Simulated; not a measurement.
# C2H7FSi: atomisation energy in Python

How much energy holds C2H7FSi together? The task is an atomisation energy, for C2H7FSi.

All numbers are computed with an electronic-structure code, driven from Python. Level of theory: r2SCAN0/def2-TZVPP.

**1. The structure**

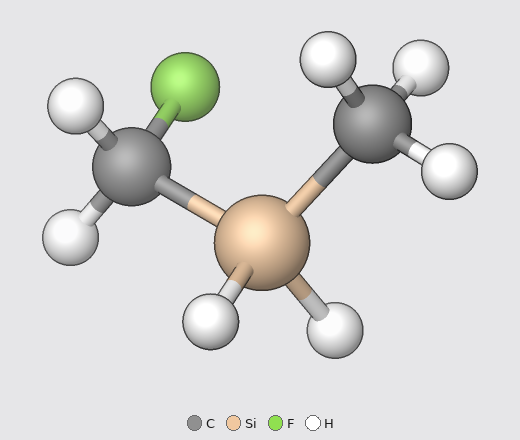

The starting structure, viewed from a chosen angle; carbon grey, silicon light orange, fluorine green, hydrogen white.

The script holds or builds the structure itself.

**2. The script**

File tae.py:

```python
"""Atomisation energy of C2H7FSi at the given geometry."""

from collections import Counter

import dft
from ase import Atoms


def single_point(molecule, charge=0, unpaired=0):
    calc = molecule.calculation().basis(gaussian="def2-TZVPP").functional("r2scan0")
    if charge:
        calc = calc.charge(charge)
    if unpaired:
        calc = calc.spin("collinear", total=unpaired)
    report = calc.run(threads=1, backend="cpu").report
    if report["published_state_doubts"]:
        print("  doubts:", report["published_state_doubts"])
    return report["free_energy_ev"]

atoms = Atoms(["C", "Si", "C", "F", "H", "H", "H", "H", "H", "H", "H"], positions=[
    (0.0242, 1.4437, -0.4409),
    (-0.5135, -0.0137, 0.5183),
    (0.3623, -1.5198, -0.0459),
    (1.8115, -1.2922, 0.0536),
    (-0.5787, 2.3626, -0.137),
    (-0.2259, 1.3651, -1.5205),
    (1.0694, 1.7058, -0.3346),
    (-0.2373, 0.262, 1.9592),
    (-1.9698, -0.2098, 0.4072),
    (0.1744, -1.7717, -1.0491),
    (0.1488, -2.3891, 0.6104),
])
c2h7fsi = dft.Crystal.molecule_from_ase(atoms)

# unpaired electrons of the ground-state atoms
unpaired = {"C": 2, "Si": 2, "F": 1, "H": 1}
counts = Counter(site.symbol for site in c2h7fsi.cartesian_sites)
atom_energy = {s: single_point(dft.Crystal.molecule().atom(s, (0, 0, 0)), 0, unpaired[s]) for s in counts}
whole = single_point(c2h7fsi, 0, 0)
for s, e in atom_energy.items():
    print(f"{s:2s} x{counts[s]}  {e:14.5f} eV")
print(f"C2H7FSi: {whole:.5f} eV")
split = sum(counts[s] * e for s, e in atom_energy.items()) - whole
print(f"atomisation energy (no zero-point term): {split:.3f} eV, {split / sum(counts.values()):.3f} eV an atom")
```

**3. The calls as engine input**

The engine receives this input (first run):

```yaml
crystal:
  periodic: [false, false, false]
  atoms:
    - { symbol: C, position_ang: [0.0, 0.0, 0.0] }
basis:
  gaussian:
    orbitals: def2-TZVPP
hamiltonian:
  xc: r2scan0
magnetization:
  spin_polarized: true
  initial_magnetization: 2.0
```

**4. The run**

On the command line:

```sh
python tae.py
```

The program printed:

```text
C  x2     -1029.51733 eV
Si x1     -7873.33579 eV
F  x1     -2713.54478 eV
H  x7       -13.60215 eV
C2H7FSi: -12780.87500 eV
atomisation energy (no zero-point term): 39.745 eV, 3.613 eV an atom
```

Wall time 13 s (1 thread of Arm Neoverse V1, shared host); peak memory 0.48 GiB.

**5. What changed from run to run**

The engine's inputs for some of the other runs:

Run 2, against run 1:

```diff
@@ -4 +4 @@
-    - { symbol: C, position_ang: [0.0, 0.0, 0.0] }
+    - { symbol: Si, position_ang: [0.0, 0.0, 0.0] }
```

Run 4, against run 1:

```diff
@@ -4 +4 @@
-    - { symbol: C, position_ang: [0.0, 0.0, 0.0] }
+    - { symbol: H, position_ang: [0.0, 0.0, 0.0] }
@@ -12 +12 @@
-  initial_magnetization: 2.0
+  initial_magnetization: 1.0
```

Run 5, against run 1:

```diff
@@ -4 +4,11 @@
-    - { symbol: C, position_ang: [0.0, 0.0, 0.0] }
+    - { symbol: C, position_ang: [0.0242, 1.4437, -0.4409] }
+    - { symbol: Si, position_ang: [-0.5135, -0.0137, 0.5183] }
+    - { symbol: C, position_ang: [0.3623, -1.5198, -0.0459] }
+    - { symbol: F, position_ang: [1.8115, -1.2922, 0.0536] }
+    - { symbol: H, position_ang: [-0.5787, 2.3626, -0.137] }
+    - { symbol: H, position_ang: [-0.2259, 1.3651, -1.5205] }
+    - { symbol: H, position_ang: [1.0694, 1.7058, -0.3346] }
+    - { symbol: H, position_ang: [-0.2373, 0.262, 1.9592] }
+    - { symbol: H, position_ang: [-1.9698, -0.2098, 0.4072] }
+    - { symbol: H, position_ang: [0.1744, -1.7717, -1.0491] }
+    - { symbol: H, position_ang: [0.1488, -2.3891, 0.6104] }
@@ -10,3 +19,0 @@
-magnetization:
-  spin_polarized: true
-  initial_magnetization: 2.0
```

**6. What each run gave**

One row for each of the 5 runs:

```csv
run,system,unpaired or total moment,energy (eV),<S²>,SCF cycles,CPU time (s)
1,C,2,-1029.5173,2.01,12,0.5
2,Si,2,-7873.3358,2.01,12,0.92
3,F,1,-2713.5448,0.75,12,0.52
4,H,1,-13.6022,0.75,9,0.3
5,C2H7FSi,not set,-12780.8750,0.00,17,11
```

Totals carry meaning only in balanced differences at one level of theory.

**7. Outcome**

| quantity | value |
| --- | --- |
| atomisation energy, no zero point | 39.745 eV |
| runs compared | 5 |

What this shows: Zero-point motion and spin-orbit terms of the atoms are left out, and both would lower it. 39.745 eV from the electronic energies, without the zero-point term. The geometry is a force-field or estimated start, not a minimum of this method, and the basis set is short of its limit. All parts are taken at fixed geometry, without zero-point energy.
